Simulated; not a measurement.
## CmPd3: band-structure calculation (part 2 of 2)

The same run, continued: CmPd3 (Pm-3m, 8 atoms in the cell); DFT PBE+U, scalar-relativistic, plane waves, PAW, Ueff = 4 eV on Cm f, spin-polarised; cutoff 420 eV, 8×8×4 k-mesh, Gaussian smearing of 0.05 eV, collinear spins.

Geometry of the input (Å; fractional positions):
```
4.1831  0.0000  0.0000
0.0000  4.1831  4.1831
0.0000  0.0000  8.3662
Cm 0.0000  0.0000  0.0000
Pd 0.0000  0.5000  0.0000
Pd 0.5000  0.5000  0.7500
Pd 0.5000  0.0000  0.2500
Cm 0.0000  0.0000  0.5000
Pd 0.0000  0.5000  0.5000
Pd 0.5000  0.5000  0.2500
Pd 0.5000  0.0000  0.7500
```

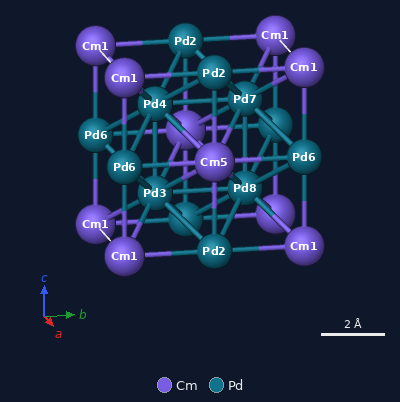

Fig. 1: The input geometry (ball-and-stick view of the reduced cell, seen slightly off an axis; atoms are numbered from 1 in the order of the input).

## What the program printed, continued
```
  k-point 2 ↑: bands = ["-65.7111", "-65.7110", "-65.7000", "-65.6994", "-65.6973", "-65.6964", "-33.1420", "-31.5398", "-31.5256", "-31.5161", "-31.5157", "-31.5084", "-31.5054", "-31.5027", "-31.4982", "-31.4950", "-31.4942", "-31.4715", "-31.4711", "-31.3639", "-31.3629", "-31.3336", "-31.3336", "-31.3123", "-31.3122", "-29.3111", "-3.1730", "-3.1441", "-3.0832", "-0.4924", "-0.4490", "-0.3649", "13.1974", "13.2556", "13.4191", "13.4366", "13.4428", "13.5272", "13.5579", "13.5593", "13.6761", "14.1642", "14.3916", "14.4808", "14.5450", "14.5804", "14.5891", "14.5911", "14.7006", "14.7116", "14.8929", "14.9689", "14.9870", "15.5880", "15.6991", "16.1063", "16.1519", "16.2054", "16.2170", "16.3225", "16.3547", "16.6846", "16.6983", "16.7784", "16.7850", "16.7958", "17.0164", "17.0276", "17.0502", "17.5128", "17.5266", "18.3484", "18.7168", "20.0703", "20.1871", "20.6520", "21.1350", "21.2859", "21.4346", "21.4421", "21.5383", "21.6617", "21.6707", "21.7716", "21.8836", "21.9582", "22.8606", "23.3688", "23.6863", "24.2637", "24.7142", "25.0180", "27.0800", "27.2016", "27.4317", "27.6615", "29.1443", "29.2959", "29.4083", "29.5082", "30.9994", "31.2052", "31.4728", "31.5837", "31.7791", "31.8267", "32.0233", "32.0804", "33.7395", "33.7732", "34.5029", "34.5702", "35.2597", "35.3412", "35.5780", "35.8552", "37.9340", "38.0445", "38.3526", "38.4030", "38.5261", "38.7498", "38.8064", "38.9922", "39.1074"]
  k-point 44 ↓: bands = ["-65.7036", "-65.7030", "-65.7030", "-65.7025", "-65.7015", "-65.7015", "-33.1430", "-31.5628", "-31.5411", "-31.5007", "-31.5007", "-31.5002", "-31.4999", "-31.4991", "-31.4986", "-31.4986", "-31.4950", "-31.4454", "-31.4433", "-31.4000", "-31.4000", "-31.3469", "-31.3466", "-31.2939", "-31.2939", "-29.3063", "-3.2177", "-3.1601", "-3.1601", "-0.5541", "-0.4682", "-0.4682", "13.4014", "13.4024", "13.4407", "13.4407", "13.5022", "13.5928", "13.5928", "14.8686", "14.9849", "15.0506", "15.0747", "15.0747", "15.0800", "15.1272", "15.4211", "15.4211", "15.5013", "15.5582", "15.6034", "15.6034", "15.6222", "15.6222", "15.6301", "15.7655", "15.7655", "15.8294", "15.8322", "15.8866", "15.8866", "16.1180", "16.1180", "16.3558", "16.3558", "16.3572", "16.5517", "16.6997", "16.6997", "16.8039", "16.8079", "17.1207", "17.1632", "20.0569", "20.1694", "20.1694", "20.2835", "21.0232", "21.4190", "21.4190", "21.6217", "21.6409", "21.6895", "21.6895", "21.7078", "21.7803", "21.7803", "21.8647", "23.0803", "23.6954", "24.9873", "24.9921", "25.6239", "25.6239", "28.5621", "28.6907", "28.9757", "29.0241", "29.0241", "29.0729", "30.8737", "30.8737", "33.4434", "33.6966", "33.6966", "33.7945", "33.7945", "34.1049", "34.4054", "34.7123", "35.1828", "35.2168", "35.2168", "35.2566", "35.8600", "35.8600", "37.0130", "37.0130", "37.4300", "37.6537", "39.4383", "39.6352", "39.6352", "39.6854", "39.7169"]
Occupation matrices written to [file]
--- Löwdin populations: 8 sites ---
  site symbol       q [e]    m [muB]
     0     Cm     19.2336     7.1421
     1     Pd     17.3496    -0.0000
     2     Pd     17.3495     0.0000
     3     Pd     17.3495     0.0000
     4     Cm     19.2336    -7.1421
     5     Pd     17.3496    -0.0000
     6     Pd     17.3495     0.0000
     7     Pd     17.3495     0.0000
  spilling = 0.009970 (of n_electrons = 144.000000)
--- Bader charges: 8 sites ---
  site symbol  charge [e]  shift [e]    m [muB]
     0     Cm      1.3617     0.0000     6.9930
     1     Pd     -0.4544     0.0000     0.0000
     2     Pd     -0.4537     0.0000     0.0000
     3     Pd     -0.4537     0.0000     0.0000
     4     Cm      1.3617     0.0000    -6.9930
     5     Pd     -0.4544     0.0000     0.0000
     6     Pd     -0.4537     0.0000     0.0000
     7     Pd     -0.4537     0.0000     0.0000
  estimated error of the sums over rays = 4.8e-4 e
--- Occupation matrices: 2 shells (run DFT+U table (all-electron-ortho-atomic); ε = 8.17e-5) ---
  Cm0 f_5F: site group Oh (m-3m); on the run's cell D4h (4/mmm)
  Cm0 f_5F up     Tr n = 6.9904  λ = 0.998 0.998 0.998 0.999 0.999 0.999 0.999  [3× z(x2-y2) 0.33 (T2u 1.00) T2u(1.00)/Eu(0.67) | 3× z3 0.33 (T1u 1.00) T1u(1.00)/Eu(0.67) | xyz 1.00 (A2u 1.00) A2u(1.00)/B1u(1.00)]
  Cm0 f_5F dn     Tr n = 0.1153  λ = 0.013 0.013 0.013 0.017 0.020 0.020 0.020  [3× z3 0.33 (T1u 1.00) T1u(1.00)/Eu(0.67) | xyz 1.00 (A2u 1.00) A2u(1.00)/B1u(1.00) | 3× z(x2-y2) 0.33 (T2u 1.00) T2u(1.00)/Eu(0.67)]
  Cm4 f_5F: site group Oh (m-3m); on the run's cell D4h (4/mmm)
  Cm4 f_5F up     Tr n = 0.1153  λ = 0.013 0.013 0.013 0.017 0.020 0.020 0.020  [3× z3 0.33 (T1u 1.00) T1u(1.00)/Eu(0.67) | xyz 1.00 (A2u 1.00) A2u(1.00)/B1u(1.00) | 3× z(x2-y2) 0.33 (T2u 1.00) T2u(1.00)/Eu(0.67)]
  Cm4 f_5F dn     Tr n = 6.9904  λ = 0.998 0.998 0.998 0.999 0.999 0.999 0.999  [3× z(x2-y2) 0.33 (T2u 1.00) T2u(1.00)/Eu(0.67) | 3× z3 0.33 (T1u 1.00) T1u(1.00)/Eu(0.67) | xyz 1.00 (A2u 1.00) A2u(1.00)/B1u(1.00)]
  Tr n, λ and their labels are of the run-group-symmetrised matrices; stabiliser: 32 of 64 elements of G0×{1,Θ} (closed), max defect 7.6e-10 at τ = 1.7e-5
```

## File bader_charges.tsv
```
# site	symbol	x_ang	y_ang	z_ang	partial_charge_e	electrons	volume_ang3	relative_density_drop	shared_charge_e	partial_wave_shift_e	spin_moment_mub
# quadrature_error_electrons = 4.8e-4
0	Cm	0.0000	0.0000	0.0000	1.36172	94.63828	17.89	-	1.36172	0.00000	6.99297
1	Pd	0.0000	2.0915	2.0915	-0.45439	46.45439	18.44	-	-0.45439	0.00000	0.00000
2	Pd	2.0915	2.0915	8.3662	-0.45366	46.45366	18.44	-	-0.45366	0.00000	0.00000
3	Pd	2.0915	0.0000	2.0915	-0.45366	46.45366	18.44	-	-0.45366	0.00000	0.00000
4	Cm	0.0000	0.0000	4.1831	1.36172	94.63828	17.89	-	1.36172	0.00000	-6.99297
5	Pd	0.0000	2.0915	6.2746	-0.45440	46.45440	18.44	-	-0.45440	0.00000	0.00000
6	Pd	2.0915	2.0915	4.1831	-0.45367	46.45367	18.44	-	-0.45367	0.00000	0.00000
7	Pd	2.0915	0.0000	6.2746	-0.45366	46.45366	18.44	-	-0.45366	0.00000	0.00000
```

## File populations.tsv
```
# site	symbol	l	j	q_up	q_dn
# orbitals = lowdin
# n_electrons = 144.000000
# spilling = 0.009970
# projection_atom_Cm: [Xe 4f14 5d10] 5f7 6s2 6p6 6d1 7s2
# projection_atom_Pd: [Ar 3d10] 4s2 4p6 4d10
0	Cm	0_6S	-	0.990529	0.991909
0	Cm	0_7S	-	0.659325	0.622802
0	Cm	1_6P	-	2.992818	2.987338
0	Cm	2_6D	-	1.554961	1.323681
0	Cm	3_5F	-	6.990228	0.120032
1	Pd	0_4S	-	0.993119	0.993119
1	Pd	1_4P	-	2.993311	2.993311
1	Pd	2_4D	-	4.688350	4.688350
2	Pd	0_4S	-	0.993113	0.993113
2	Pd	1_4P	-	2.993307	2.993307
2	Pd	2_4D	-	4.688329	4.688329
3	Pd	0_4S	-	0.993113	0.993113
3	Pd	1_4P	-	2.993307	2.993307
3	Pd	2_4D	-	4.688329	4.688329
4	Cm	0_6S	-	0.991909	0.990529
4	Cm	0_7S	-	0.622802	0.659325
4	Cm	1_6P	-	2.987338	2.992818
4	Cm	2_6D	-	1.323681	1.554961
4	Cm	3_5F	-	0.120032	6.990228
5	Pd	0_4S	-	0.993119	0.993119
5	Pd	1_4P	-	2.993311	2.993311
5	Pd	2_4D	-	4.688350	4.688350
6	Pd	0_4S	-	0.993113	0.993113
6	Pd	1_4P	-	2.993307	2.993307
6	Pd	2_4D	-	4.688329	4.688329
7	Pd	0_4S	-	0.993113	0.993113
7	Pd	1_4P	-	2.993307	2.993307
7	Pd	2_4D	-	4.688329	4.688329
```

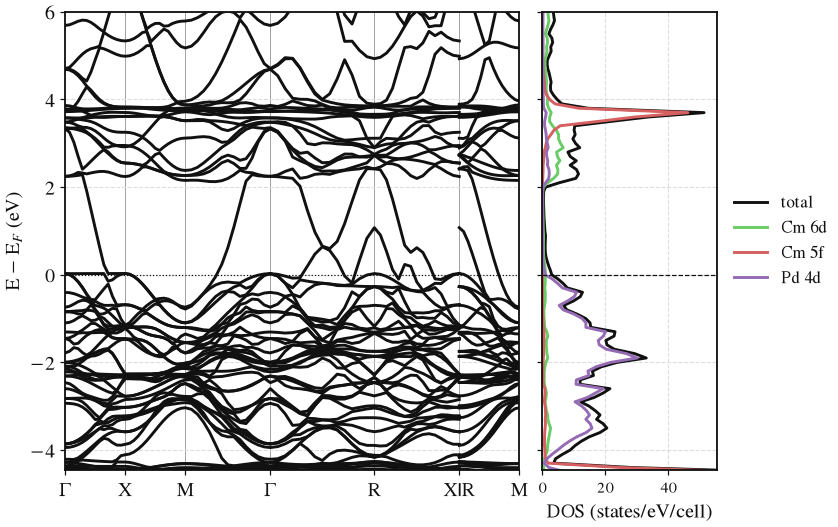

Fig. 2: Band structure along Γ–X–M–Γ–R–X|R–M and density of states (projected on Löwdin-orthogonalised atomic shells), with energies from the Fermi level. Bands cross the Fermi level: a metal at this level of theory.

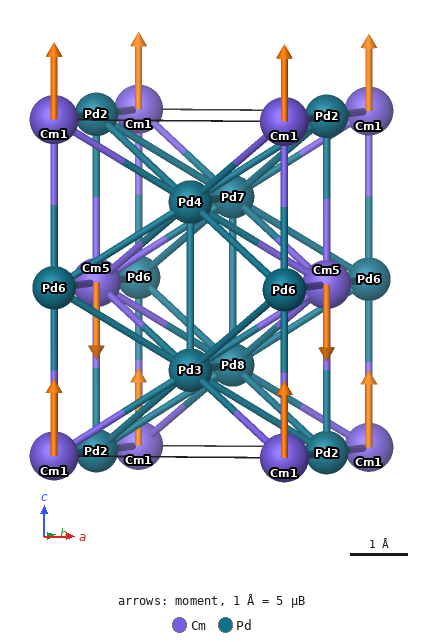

Fig. 3: Magnetic moments of the sites as orange arrows (ball-and-stick view of the reduced cell, seen at an oblique angle; atoms are numbered from 1 in the order of the input); small moments hardly show. The run is collinear, so the axis drawn is arbitrary. Site moments: Cm1 (6.82 μB); Cm5 (−6.82 μB). They are counted near the atoms and needn't add up to the moment of the cell.

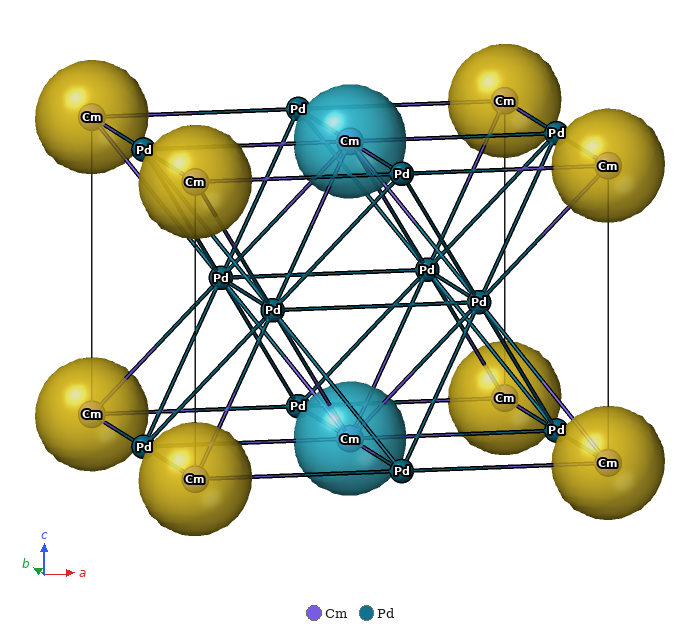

Fig. 4: Isosurfaces of the spin density at +0.8 (yellow) and −0.8 e/Å³ (cyan), seen slightly off an axis. Sticks mark near contacts. The outline is the cell set on symmetry axes of the magnetic structure. The cell of the calculation (8 atoms) carries 0.0 μB net. In a PAW calculation such maps are meaningful between the atoms, not at the nuclei.

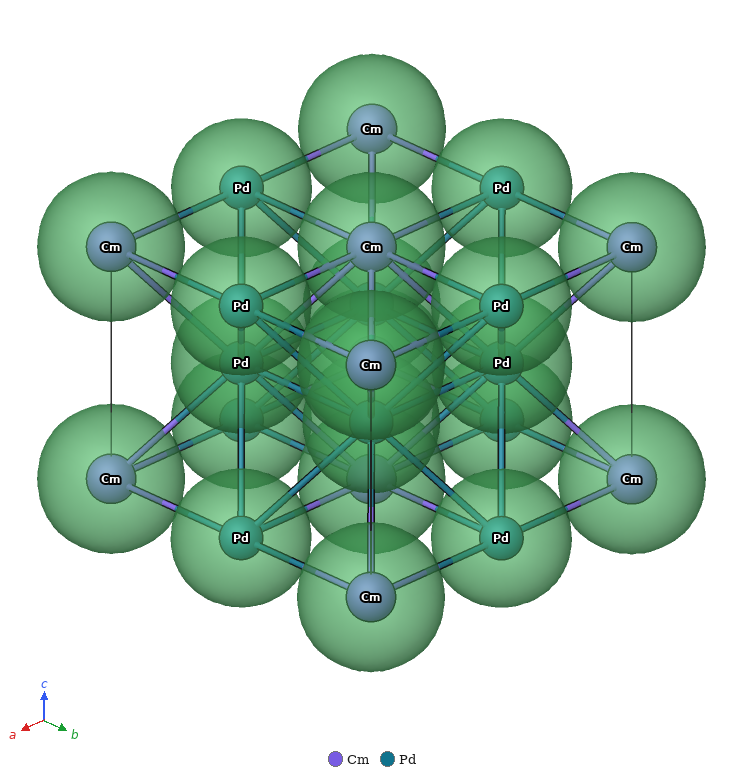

Fig. 5: Isosurface of the valence pseudo-density at 0.4 e/Å³ (green), seen at an oblique angle. Sticks mark near contacts. The outline is the cell set on symmetry axes of the magnetic structure. At this value the density breaks into separate islands; it holds about 85 % of the electrons treated as valence (semicore included). It is pinched off along the Pd–Pd (2.96 Å) and Cm–Pd (2.96 Å) contacts. On the grid the lowest density along these lines, outside the cores, is 0.22 e/Å³ (Pd–Pd, 2.96 Å) and 0.24 e/Å³ (Cm–Pd, 2.96 Å).

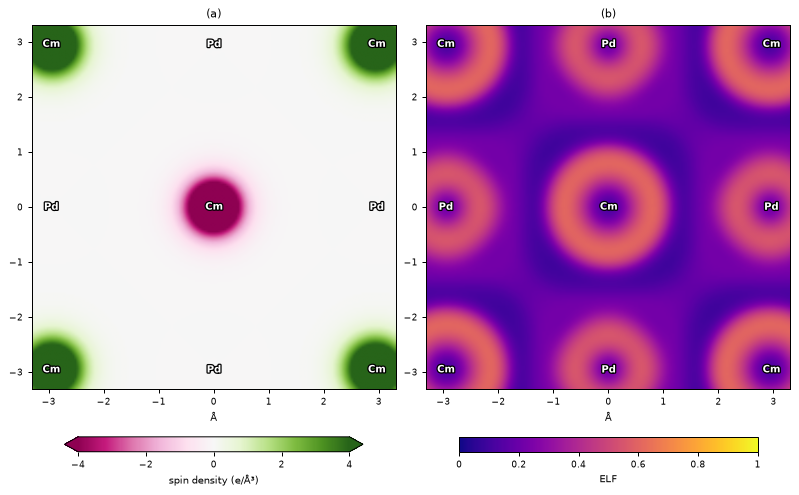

Fig. 6: (a) spin density; (b) ELF on the (001) plane of the conventional cell of the magnetic structure. The plane passes through Cm and Pd nuclei. Cm–Pd (2.96 Å): the ELF is about 0.15 at the midpoint; no shared electron pair. The strong features right at Cm and Pd lie inside the PAW spheres (semicore, d or f shells) and say nothing about bonding. The cell of the calculation (8 atoms) carries 0.0 μB net.

## Results in brief

```json
{"quantity": "outcome", "value": "converged"}
{"quantity": "space group (tolerance 0.01 Å)", "value": "Pm-3m (221)"}
{"quantity": "electrons treated", "value": "144"}
{"quantity": "free energy", "value": "−74231.2698 eV"}
{"quantity": "Fermi energy", "value": "17.904 eV"}
{"quantity": "gap on the k-point mesh", "value": "none (metallic)"}
{"quantity": "net moment of the cell", "value": "0.00 μB"}
{"quantity": "integrated absolute moment", "value": "14.29 μB"}
{"quantity": "pressure", "value": "0.00 GPa"}
{"quantity": "largest force (length of the vector)", "value": "under 0.001 eV/Å"}
{"quantity": "hardware", "value": "2 threads of an Arm (aarch64) CPU, shared host"}
{"quantity": "wall time", "value": "4.7 min (CPU time 9.3 min)"}
{"quantity": "peak memory", "value": "2 GiB"}
```

## Notes

The electronic state found may not be the lowest one. Notes on the run: no lower state was ruled out. DFT+U on an f shell has many self-consistent states, and spin–orbit coupling is left out here.
